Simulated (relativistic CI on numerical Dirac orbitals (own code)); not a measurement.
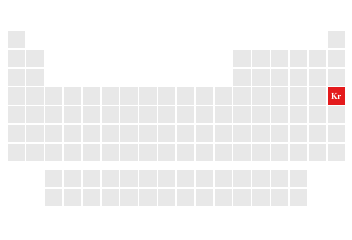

**Figure 1.** The place of krypton in the periodic table.

# Relativistic CI calculation, with input and output: Kr²⁺

Kr²⁺. Level asked for: Dirac-Coulomb-Breit CI, KLI orbitals optimised for each configuration, model QED (radiative potential, 1s self-energy scaled to tabulated hydrogen-like ionisation energies), numerical settings as typed (relativistic CI on numerical Dirac orbitals, in-house).

### Input
```
atom Kr  Z=36  charge=2  electrons=34
nucleus A=84  rms_radius_fm=4.1884
hamiltonian dirac-coulomb  breit=on  qed=on  c_scale=1
orbitals kli  potential=per-configuration
slater_scale 1
correlation none
mixing on
grid step=0.0125 r_max=49.7
scf mixing=0.4 start=green max_iterations=6 tolerance=2e-08 node_fill=0.05
configurations
  [Ar] 3d10 4s2 4p4
end
```

Hardware: 1 CPU thread, shared host.

The run was one of a batch that the task file lists, launched with:
```bash
python <driver script> task.json out
```

The program writes its results to a structured record and prints no log; tables and figures of this report are taken from that record.

### What the run reported

- outcome: not converged

### Diagnosis

The input is odd on purpose: iterations. The run did not meet its convergence test, so its last values are not results. To bear in mind: SCF of 1s2 2s2 2p6 3s2 3p6 3d10 4s2 4p4 did not converge.
